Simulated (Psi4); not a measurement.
**C6H14 (2-methylpentane) at TPSS/6-31G(d) (spherical functions)**

Aim: the energy change on altering one bond length of C6H14 (2-methylpentane) at TPSS/6-31G* (spherical functions), from 2 runs. 

Program for the calculation: Psi4 1.11.

4 further runs of the same task are left out: 3 that didn't finish, 1 set aside as unsound or not needed. Runs told in other sessions of the task aren't counted.

## 1. The molecule

The species is C6H14 (20 atoms), meant as a singlet with charge 0. SMILES: `CCCC(C)C`. Geometry: relaxed at PBE0-D4/def2-TZVP. This is one conformer, not always the lowest.

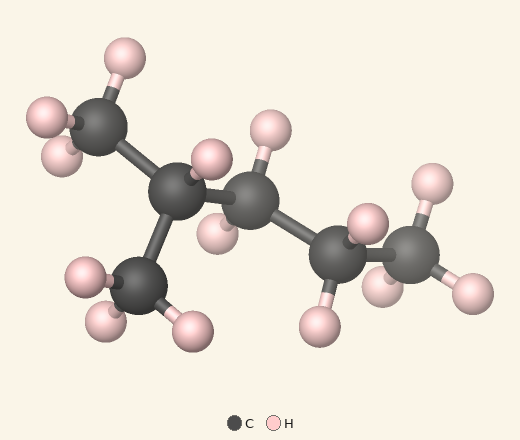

The structure, seen from a chosen angle (carbon dark grey, hydrogen pink).

## 2. Energy and forces at TPSS/6-31G(d) (spherical functions)

Input file c6h14.json:

```json
{
  "schema_name": "qcschema_input",
  "schema_version": 1,
  "molecule": {
    "schema_name": "qcschema_molecule",
    "schema_version": 2,
    "symbols": ["C", "C", "C", "C", "C", "C", "H", "H", "H", "H", "H", "H", "H", "H", "H", "H", "H", "H", "H", "H"],
    "geometry": [5.19857988, -1.0702086, -0.39440474, 2.59808996, -1.05762302, 0.82152064, 0.7148456, 0.56472576, -0.61871523, -1.88333885, 0.8156058, 0.60750915, -3.49374456, 2.71224832, -0.83452195, -3.2443385, -1.71093914, 0.80872719, 5.11144461, -1.79986965, -2.32630955, 6.5273597, -2.2466387, 0.66028921, 5.98591537, 0.83845258, -0.48881546, 2.74395792, -0.36203373, 2.76822201, 1.89989285, -2.99984574, 0.95680613, 0.47972587, -0.19401818, -2.53703291, 1.51915083, 2.4611793, -0.85455305, -1.60050354, 1.54643848, 2.53032438, -5.33596297, 2.97327619, 0.06260663, -2.57074563, 4.55722573, -0.94240642, -3.82695996, 2.0630518, -2.77064085, -2.20368522, -3.06672314, 1.96421913, -5.11461935, -1.47757686, 1.65385051, -3.50502622, -2.54672721, -1.06665591],
    "molecular_charge": 0,
    "molecular_multiplicity": 1,
    "fix_symmetry": "c1",
    "fix_com": true,
    "fix_orientation": true
  },
  "driver": "gradient",
  "model": {
    "method": "tpss",
    "basis": "6-31G*"
  },
  "keywords": {
    "puream": true,
    "e_convergence": 1e-09,
    "d_convergence": 1e-08,
    "scf_type": "pk",
    "dft_radial_points": 99,
    "dft_spherical_points": 590,
    "scf_properties": ["WIBERG_LOWDIN_INDICES", "DIPOLE", "LOWDIN_CHARGES"]
  }
}
```

Command:

```sh
$ psi4 --qcschema c6h14.json -n 1 --memory 2200MB
```

stdout:

```text
[...]
  Running in c1 symmetry.
[...]
  Nuclear repulsion =  254.738449992288906
[...]
  Multiplicity = 1
[...]
  Nalpha       = 25
  Nbeta        = 25
[...]
    Number of basis functions: 112
[...]
   @RKS iter   1:  -236.42310418293084   -1.64070e-01   9.98314e-03 ADIIS/DIIS
[...]
   @RKS iter  12:  -237.11593911376283   -2.70006e-12   2.44909e-09 DIIS
[...]
    Orbital Energies [Eh]
    ---------------------
    Doubly Occupied:
       1A     -9.987460     2A     -9.981084     3A     -9.978063
       4A     -9.975938     5A     -9.974218     6A     -9.974189
       7A     -0.750969     8A     -0.701411     9A     -0.624955
      10A     -0.617756    11A     -0.539428    12A     -0.504810
      13A     -0.425776    14A     -0.399388    15A     -0.394040
      16A     -0.372833    17A     -0.352578    18A     -0.338800
      19A     -0.334789    20A     -0.320569    21A     -0.305207
      22A     -0.291276    23A     -0.277083    24A     -0.273526
      25A     -0.265722
[...]
  @RKS Final Energy:  -237.11593911376283
   => Energetics <=
    Nuclear Repulsion Energy =            254.7384499922889063
    One-Electron Energy =                -821.7227186924669695
    Two-Electron Energy =                 367.8253472593625020
    DFT Exchange-Correlation Energy =     -37.9570176729472806
    Empirical Dispersion Energy =           0.0000000000000000
    VV10 Nonlocal Energy =                  0.0000000000000000
    Total Energy =                       -237.1159391137628347
[...]
 Multipole Moments:
 ------------------------------------------------------------------------------------
     Multipole            Electronic (a.u.)      Nuclear  (a.u.)        Total (a.u.)
 ------------------------------------------------------------------------------------
 L = 1.  Multiply by 2.5417464519 to convert [e a0] to [Debye]
 Dipole X            :          0.5563982           -0.5494946            0.0069036
 Dipole Y            :         -1.2685590            1.2690456            0.0004866
 Dipole Z            :         -1.9140670            1.9505942            0.0365272
 Magnitude           :                                                    0.0371770
[...]
  -Total Gradient:
     Atom            X                  Y                   Z
    ------   -----------------  -----------------  -----------------
       1       -0.005275959196     0.000237522612     0.002225926459
       2        0.000636658108     0.003167503871    -0.005181225078
       3       -0.001380548624    -0.002690007438     0.005585175232
       4       -0.000379646026    -0.001794046472    -0.005356051306
       5        0.003334126058    -0.003726039226     0.002871754673
       6        0.003042902125     0.004809363584    -0.000329805348
       7        0.000020325056     0.001508725142     0.003899555647
       8       -0.002856037086     0.002464513440    -0.002194303176
       9       -0.001727550599    -0.003830410229     0.000201695544
      10       -0.000542210557    -0.001260189430    -0.003840503158
      11        0.001190453247     0.003999566209    -0.000315411066
      12        0.000234394657     0.001393131959     0.003707001393
[...]
```

Run time: 6 min. Hardware: 1 thread of Intel Xeon Platinum 8259CL at 2.50GHz (Skylake/Cascade Lake), shared host; peak memory 0.96 GiB.

## 3. The distorted shape at the same level

Input file run.py:

```python
import psi4

psi4.set_memory('2200 MB')
psi4.set_num_threads(1)
psi4.core.set_output_file('psi4.out', False)

mol = psi4.geometry("""
0 1
C
C 1 1.519133
C 2 1.520213 1 112.57937
C 3 1.526117 2 115.24905 1 -175.70965
C 4 1.521797 3 110.40585 2 173.47691
C 4 1.522361 5 110.44845 3 -124.81349
H 1 1.093779 2 111.05384 3 -59.69673
H 1 1.092469 7 107.66627 2 122.53042
H 1 1.093721 8 107.72121 7 -115.56943
H 2 1.096657 1 109.60791 8 58.47053
H 2 1.094516 10 106.11109 3 -118.46797
H 3 1.098717 2 109.33311 11 -60.69039
H 3 1.4264 12 105.8478 4 -116.50592
H 4 1.09877 5 107.96882 6 -117.8642
H 5 1.093074 4 111.40676 14 -60.37375
H 5 1.093171 15 107.9569 4 -122.62809
H 5 1.094904 15 107.60359 16 -115.93401
H 6 1.091731 4 112.19049 14 -57.53864
H 6 1.093061 18 107.56664 4 -122.30336
H 6 1.095226 18 107.79776 19 -115.76408
symmetry c1
no_reorient
no_com
""")

options = {'basis': '6-31G*', 'puream': True, 'e_convergence': 1e-09, 'd_convergence': 1e-08, 'scf_type': 'pk', 'dft_radial_points': 99, 'dft_spherical_points': 590}
psi4.set_options(options)

E, wfn = psi4.gradient("tpss", return_wfn=True)
psi4.oeprop(wfn, "WIBERG_LOWDIN_INDICES", "MULLIKEN_CHARGES", "QUADRUPOLE", title="TPSS")
print('gradient / Eh bohr^-1')
print(E.np.round(6))
print(f'energy = {wfn.energy():.10f} Eh')
for k, v in sorted(psi4.core.scalar_variables().items()):
    print(f'{k:45s} {v:18.10f}')
```

Command:

```sh
$ python run.py
```

psi4.out, shortened:

```text
[...]
  Running in c1 symmetry.
[...]
  Nuclear repulsion =  253.433646886544551
[...]
  Multiplicity = 1
[...]
  Nalpha       = 25
  Nbeta        = 25
[...]
    Number of basis functions: 112
[...]
   @RKS iter   1:  -236.36858152179875   -2.09315e-01   1.00735e-02 ADIIS/DIIS
[...]
   @RKS iter  12:  -237.08311020626829   -5.59908e-12   6.63970e-09 DIIS
[...]
  @RKS Final Energy:  -237.08311020626829
   => Energetics <=
    Nuclear Repulsion Energy =            253.4336468865445511
    One-Electron Energy =                -819.0494348316741480
    Two-Electron Energy =                 366.3946685554889200
    DFT Exchange-Correlation Energy =     -37.8619908166276460
    Empirical Dispersion Energy =           0.0000000000000000
    VV10 Nonlocal Energy =                  0.0000000000000000
    Total Energy =                       -237.0831102062682874
[...]
  -Total Gradient:
     Atom            X                  Y                   Z
    ------   -----------------  -----------------  -----------------
       1       -0.000263775124    -0.000897949602     0.006347793988
       2        0.007596746311    -0.000227715445     0.000163397038
       3        0.049154460185     0.035112402906     0.027140774393
       4        0.012004671922     0.001079868255     0.001693084725
       5        0.000534807417     0.005940190618    -0.002646685718
       6       -0.006197124630    -0.002811158475    -0.001151788037
       7       -0.003317899153     0.001892498700     0.001611935925
       8       -0.000309068149    -0.004212593686     0.001512976695
       9        0.003134895629     0.001975847002     0.000730332078
      10        0.002709013380    -0.002177123911    -0.001165425962
      11       -0.004444696310    -0.000917970305    -0.002057973922
      12        0.002037976097     0.005174154109     0.003953272141
[...]
```

The script printed:

```text
gradient / Eh bohr^-1
[[-0.000264 -0.000898  0.006348]
 [ 0.007597 -0.000228  0.000163]
 [ 0.049154  0.035112  0.027141]
 [ 0.012005  0.00108   0.001693]
 [ 0.000535  0.00594  -0.002647]
 [-0.006197 -0.002811 -0.001152]
 [-0.003318  0.001892  0.001612]
 [-0.000309 -0.004213  0.001513]
 [ 0.003135  0.001976  0.00073 ]
 [ 0.002709 -0.002177 -0.001165]
 [-0.004445 -0.000918 -0.002058]
 [ 0.002038  0.005174  0.003953]
 [-0.06164  -0.040104 -0.030709]
 [ 0.002676 -0.001755 -0.001236]
 [ 0.000188  0.00032  -0.004486]
 [ 0.003025  0.001287  0.001942]
 [-0.003158  0.002501  0.000913]
 [-0.000557 -0.004273  0.000724]
 [ 0.000665  0.000586 -0.003967]
 [-0.003841  0.001509  0.000679]]
energy = -237.0831102063 Eh
CURRENT ENERGY                                   -237.0831102063
CURRENT REFERENCE ENERGY                         -237.0831102063
DD SOLVATION ENERGY                                 0.0000000000
DFT FUNCTIONAL TOTAL ENERGY                      -237.0831102063
DFT TOTAL ENERGY                                 -237.0831102063
DFT VV10 ENERGY                                     0.0000000000
DFT XC ENERGY                                     -37.8619908166
GRID ELECTRONS ALPHA                               25.0000020577
GRID ELECTRONS BETA                                25.0000020577
GRID ELECTRONS TOTAL                               50.0000041153
NUCLEAR REPULSION ENERGY                          253.4336468865
ONE-ELECTRON ENERGY                              -819.0494348317
PCM POLARIZATION ENERGY                             0.0000000000
PE ENERGY                                           0.0000000000
SCF ITERATION ENERGY                             -237.0831102063
SCF ITERATIONS                                     12.0000000000
SCF TOTAL ENERGY                                 -237.0831102063
TWO-ELECTRON ENERGY                               366.3946685555
XC GRID RADIAL POINTS                              99.0000000000
XC GRID SPHERICAL POINTS                          590.0000000000
XC GRID TOTAL POINTS                          1076245.0000000000
```

Run time: 5.9 min. Hardware: 1 thread of Intel Xeon Platinum 8259CL at 2.50GHz (Skylake/Cascade Lake), shared host; peak memory 0.99 GiB.

## 4. Summary of results

Level: TPSS/6-31G* (spherical functions).

```
                                                          quantity          value
                                         first shape: total energy  -237.11594 Eh
                                        first shape: dipole moment         0.09 D
                                          first shape: HOMO energy       -7.23 eV
                                          first shape: LUMO energy        2.12 eV
                                        first shape: HOMO–LUMO gap        9.35 eV
                             first shape: largest force on an atom     0.327 eV/Å
                                     distorted shape: total energy  -237.08311 Eh
                                    distorted shape: dipole moment         0.51 D
                                      distorted shape: HOMO energy       -7.12 eV
                                      distorted shape: LUMO energy        1.06 eV
                                    distorted shape: HOMO–LUMO gap        8.18 eV
                         distorted shape: largest force on an atom     4.098 eV/Å
energy change with the C3–H13 bond stretched from 1.097 to 1.426 Å       0.893 eV
```

**Reading.** With the C3–H13 bond stretched from 1.097 to 1.426 Å the energy rises by 0.89 eV (20.6 kcal/mol). The first shape isn't relaxed at this level, so the change isn't measured from a minimum. The largest force (first shape) is 0.33 eV/Å: the shape isn't a stationary point for this species at this level. Mulliken charges (distorted shape) run from -0.47 on C6 to +0.15 on H9.
